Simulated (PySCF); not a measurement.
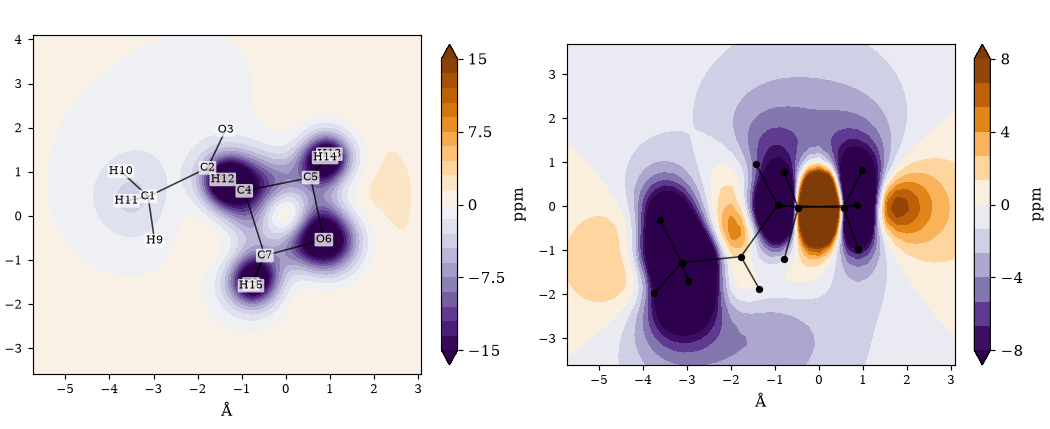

Figure. C$_{5}$H$_{7}$FO$_{2}$, SMILES `CC(=O)[CH]1CO[CH]1F`. NICSzz (the component normal to the ring) 1.0 Å above the plane of the 4-membered ring C4/C5/O6/C7 (left) and NICSzz (the component normal to the ring) in a plane perpendicular to the same ring (right); GIAO shieldings; atoms are projected onto the map; negative values mean shielding.

Method: HF/def2-SVP; geometry: GFN2-xTB; program: PySCF. No frequency check shows the geometry to be a minimum.

Input

```python
import numpy as np
from pyscf import gto, scf, dft
from pyscf.prop import nmr
from pyscf.data import nist

def solve(mol, dm0=None, hcore=None):
    mf = scf.UHF(mol) if mol.spin else scf.RHF(mol)
    mf.conv_tol, mf.max_cycle = 1e-8, 80
    if hcore is not None:
        mf.get_hcore = lambda *args: hcore
    mf.kernel(dm0)
    if not mf.converged:
        mf = mf.newton().run(mf.mo_coeff, mf.mo_occ, max_cycle=30)
    assert mf.converged, 'SCF not converged'
    return mf

mol = gto.M(atom='''
C      2.11485     0.83451     0.36471
C      1.26978    -0.36005     0.03217
O      1.61555    -1.24965    -0.69694
C     -0.09800    -0.36926     0.70176
C     -1.14917    -1.30857     0.09426
O     -2.03314    -0.19703    -0.13707
C     -1.09927     0.73077     0.30481
F     -0.66105     1.54082    -0.71140
H      1.72127     1.69260    -0.17894
H      3.14104     0.66269     0.05176
H      2.07558     1.05999     1.42719
H      0.02669    -0.45930     1.78110
H     -1.59745    -2.04314     0.76351
H     -0.83107    -1.78113    -0.83789
H     -1.47500     1.40989     1.08162
''', basis='def2-svp', charge=0, spin=0, verbose=4)
mf = solve(mol)
calc = nmr.RHF(mf)
calc.cphf = True
nuclei = calc.kernel()
mo1 = calc.mo10
# ring centres and points 1 angstrom above and below them
points = np.array([
    [-1.0949, -0.2860, 0.2409],
    [-1.4993, -0.3706, 1.1516],
    [-0.6905, -0.2015, -0.6697],
]) / nist.BOHR
mol.atom_coord = lambda i, unit='Bohr': points[i]
idx = range(len(points))
sigma = (calc.dia(shielding_nuc=idx) + calc.para(mo10=mo1, shielding_nuc=idx)[0]) * nist.ALPHA**2 * 1e6
for p, t in zip(points, sigma):
    print('NICS at %8.4f %8.4f %8.4f  %8.2f ppm' % (*(p * nist.BOHR), -t.trace() / 3))
occ = mf.mo_coeff[:, mf.mo_occ > 0]
dm1 = np.array([mf.mo_coeff @ (2 * x) @ occ.T for x in mo1])
np.savez('result.npz', sigma=sigma, nuclei=nuclei, dm0=mf.make_rdm1(), dm1=dm1, e=mf.e_tot, eps=mf.mo_energy, occ=mf.mo_occ)
```

Command:

```sh
OMP_NUM_THREADS=1 python input.py
```

The run took 110 s on 1 thread of AMD EPYC (Zen 3), with other jobs on the host, peak memory 0.56 GiB.

The script gives the values at the ring points; maps and scans were evaluated afterwards from its response orbitals, outside that time.

What does the map say about the ring?

Answer. It is neither clearly shielded nor deshielded above its centre; its σ bonds alone give such values, so they don't measure π aromaticity: NICS(0) = −2.0, NICS(1) = −1.1 and +0.5, NICS(1)zz = +0.4 and +5.8 (two faces) ppm.
